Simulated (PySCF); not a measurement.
C$_{6}$H$_{11}$N$_{3}$ (SMILES CC(C)(C)c1cn[nH]n1)

```xyz
20

C    -1.6672   -0.5780    0.5668
C    -0.5499    0.3076    0.0030
C    -0.4093    1.5697    0.8643
C    -0.8758    0.7000   -1.4381
C     0.7516   -0.4539    0.0445
C     1.6959   -0.7235   -0.9701
N     2.6974   -1.4240   -0.4461
N     2.3483   -1.5531    0.8101
N     1.2107   -1.0041    1.1686
H    -1.7927   -1.4887   -0.0393
H    -1.4345   -0.8862    1.5963
H    -2.6245   -0.0335    0.5714
H    -1.3528    2.1384    0.8725
H    -0.1533    1.3038    1.9003
H     0.3846    2.2264    0.4761
H    -0.9643   -0.1858   -2.0864
H    -1.8328    1.2421   -1.4769
H    -0.1022    1.3598   -1.8617
H     1.6898   -0.4555   -2.0236
H     2.9269   -2.0563    1.4724
```

Geometry: PBE0-D3(BJ)/def2-SVP.

The calculation used PySCF 2.14.0, PBE0/def2-SVPD, SCF density, gas phase.

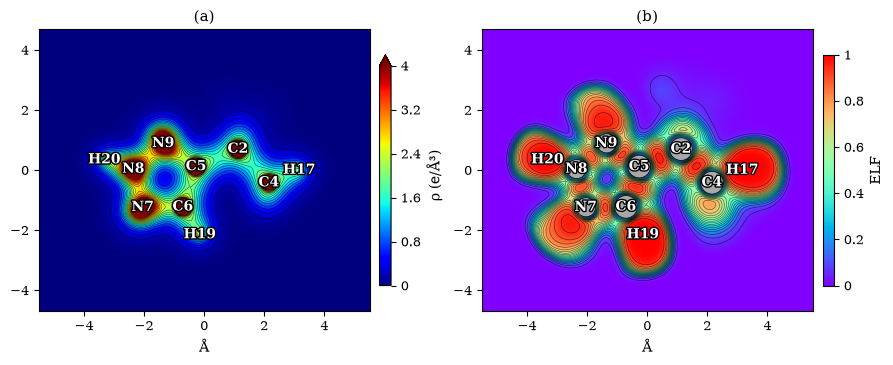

Figure 1. (a) electron density; (b) electron localisation function on the plane of atoms N9, N8 and H20. Grey discs cover the atomic cores in the ELF map.

### Read the bonding off the picture.

The plane passes through C, N and H nuclei. N–N (1.31 Å): the density is about 2.7 e/Å³ at the midpoint; the ELF peaks at about 0.90 between the atoms; a covalent bond. C–N (1.33 Å): the density is about 2.5 e/Å³ at the midpoint; the ELF peaks at about 0.90 between the atoms: a covalent bond. C–C (1.41 Å): the density is about 2 e/Å³ at the midpoint; the ELF peaks at about 0.95 between the atoms; localised, covalent bonding. N–H (1.01 Å): the density is about 3 e/Å³ at the midpoint; the ELF climbs to about 1 towards the hydrogen, as it does in any bond to H (a covalent bond by its length). C–C (1.51 Å): ρ is about 1.7 e/Å³ halfway; the ELF peaks at about 0.95 between the atoms, as expected for a shared electron pair. The ELF also peaks beside N7 and N9, away from the bonds: lone-pair regions.

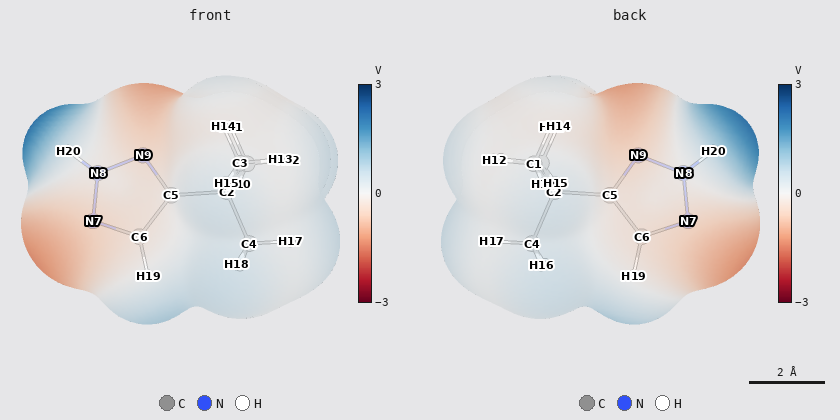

Figure 2. The molecular electrostatic potential painted on the density surface at 0.001 e/bohr³, seen from the front and from behind; the colour scale runs from red (negative) to blue (positive).

### Describe the electrostatic potential map.

The most negative region (about −1.3 V, or −30 kcal/mol for a unit charge) lies over N7, the most positive (about +2.0 V, or +46 kcal/mol for a unit charge) over H20. N7 is a likely acceptor of a hydrogen bond.

### How polar is the molecule by this calculation?

Its dipole moment is 0.53 D.

Run time: the TDDFT PBE0/def2-SVPD run behind this (20 atoms in its input) took 9.6 min (wall time) on one thread of Intel Xeon Platinum 8259CL, with a peak memory of 1.1 GiB. The host was shared with other jobs, which can slow a run.
